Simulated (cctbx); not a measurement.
# What bonding does to the structure factors of CdI₂

CdI₂ (space group P3̄m1, No. 164), a = 4.344 Å and c = 7.718 Å. Static structure factors of the conventional cell, from a PBE density from GPAW (a 450 eV cutoff and 5 × 5 × 3 k-points), are set against those of free spherical atoms at the same places. The geometry is the one relaxed with PBE.

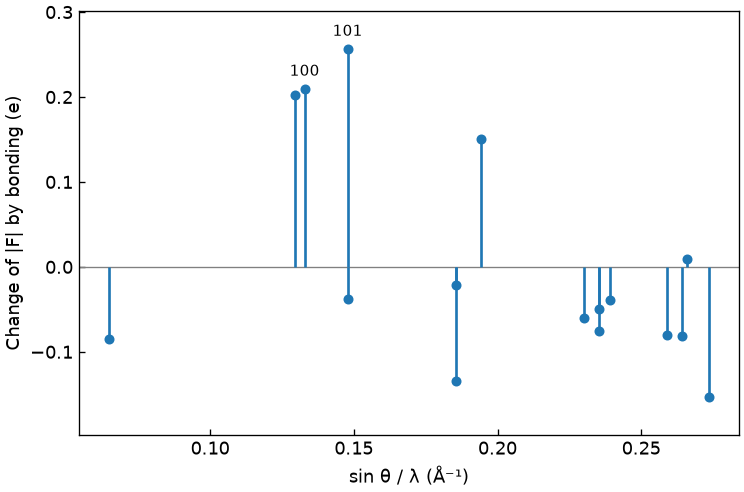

Among the reflections shown the largest change is on 101: |F| goes from 44.42 to 44.67 e, a change of +0.6 %.

```
reflection  d (Å)  free atoms (e)  crystal (e)  change (e)
       001  7.718           65.15        65.06      −0.085
       002  3.859           44.93        45.14       0.202
       100  3.762            3.97         4.17       0.209
       101  3.382           44.42        44.67       0.256
    1 0 −1  3.382          111.87       111.83      −0.038
       102  2.694           53.42        53.29      −0.135
    1 0 −2  2.694          107.00       106.97      −0.021
       003  2.573            5.28         5.43       0.151
```

Unless a measurement is named, the values are calculated.

Wall times in the study that this comes from, which may hold more runs than are used here (CdI2), all on 1 thread of Intel Xeon at 2.80GHz (Skylake/Cascade Lake), shared host:

| program | run | level | atoms | k-mesh | cutoff | wall time |
| --- | --- | --- | --- | --- | --- | --- |
| GPAW | SCF and density | PBE | 3 | 5×5×3 | 450 eV | 22 s |
| cctbx | structure factors | – | – | – | – | 0.52 s |

Each time is that of one step. Some steps read the files of earlier runs, which need not all be listed here.
